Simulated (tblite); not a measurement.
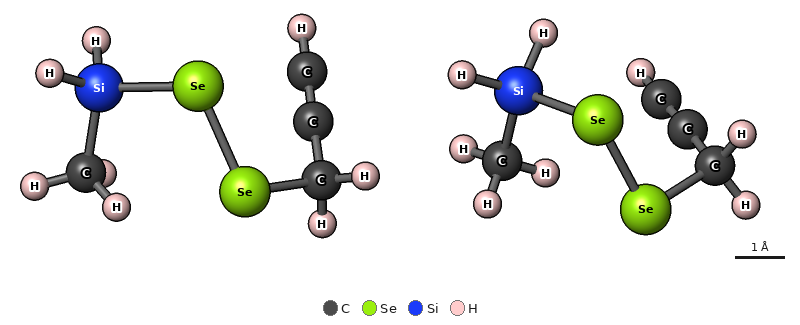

Two geometries of C$_{4}$H$_{8}$Se$_{2}$Si, drawn at one scale. One is the start of a relaxation, the other its converged end. The picture is a ball-and-stick view, seen at a tilt.

Theory: GFN2-xTB geometry optimisation, gas phase (tblite). 

Q: Which one is relaxed?

A: The right one is the relaxed one. Over 168 geometry steps the energy falls by 9.70 kcal/mol. The largest move after the best rigid fit is that of an H atom, 1.65 Å. Largest moves by element: H 1.65 Å, C 1.15 Å, Se 1.04 Å, Si 0.48 Å. Near-neighbour distances that change, for instance: Se–Se 2.391 → 2.302 Å, C–Se 1.954 → 2.011 Å, Se–Si 2.288 → 2.332 Å, C–H 1.125 → 1.087 Å. Among the angles between lasting bonds that change: C–Se–Se 106.5° → 100.0°, Se–Si–H 111.8° → 106.1°, H–C–H 113.6° → 108.2°. Among other motions, groups turn about C–Se by about 45°, C–Si by about 35°, Se–Se by about 25°.

The GFN2-xTB geometry optimisation behind this (15 atoms in its input) took 2.5 s on one thread of Intel Xeon, with a peak memory of 0.18 GiB. The host was shared with other jobs, which can slow a run.
